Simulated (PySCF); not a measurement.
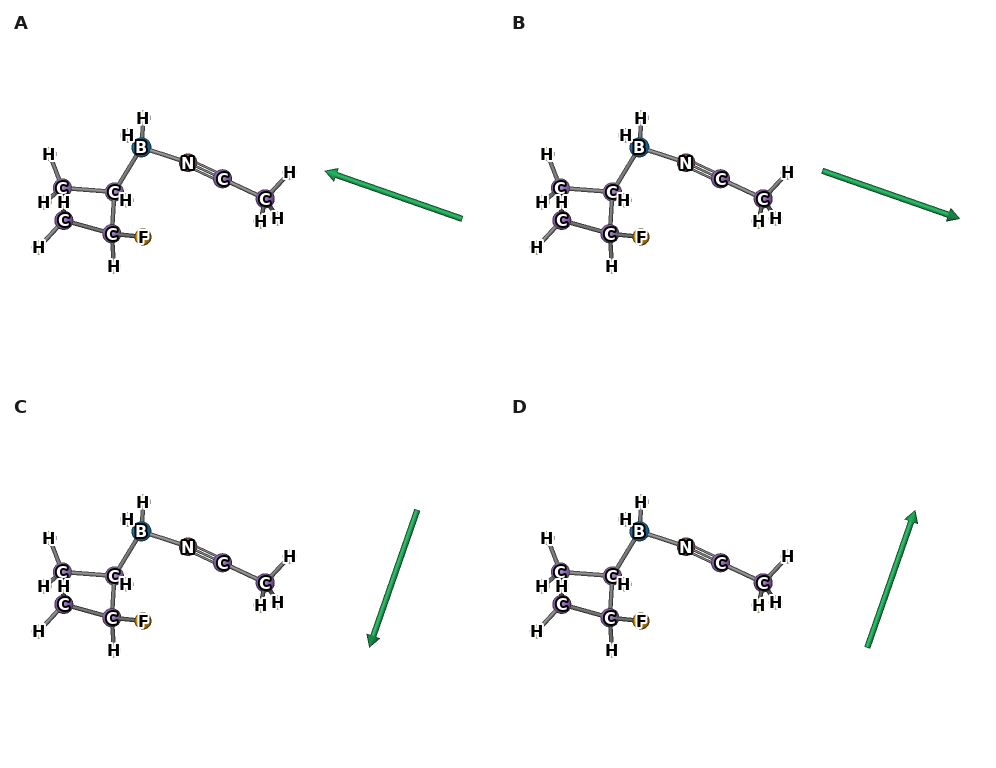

The same molecule four times, each with an arrow. The geometry was computed by an optimisation with GFN2-xTB. No frequency run is at hand to confirm it as a minimum. Method: PBE0/pcSseg-1, gas phase (PySCF 2.14.0).

Question: Which arrow points along the dipole moment, from the negative to the positive end?

Answer: B. The dipole moment is 5.83 D.

The geometry is semi-empirical. Around B such bond lengths and angles can be off by a tenth of an ångström or more and by several degrees, and values that hang on the shape move with them.

The PBE0/pcSseg-1 NMR shielding run behind this (20 atoms in its input) took 70 s of wall time on one thread of Arm Neoverse N1, with a peak memory of 0.86 GiB. The host was shared with other jobs.
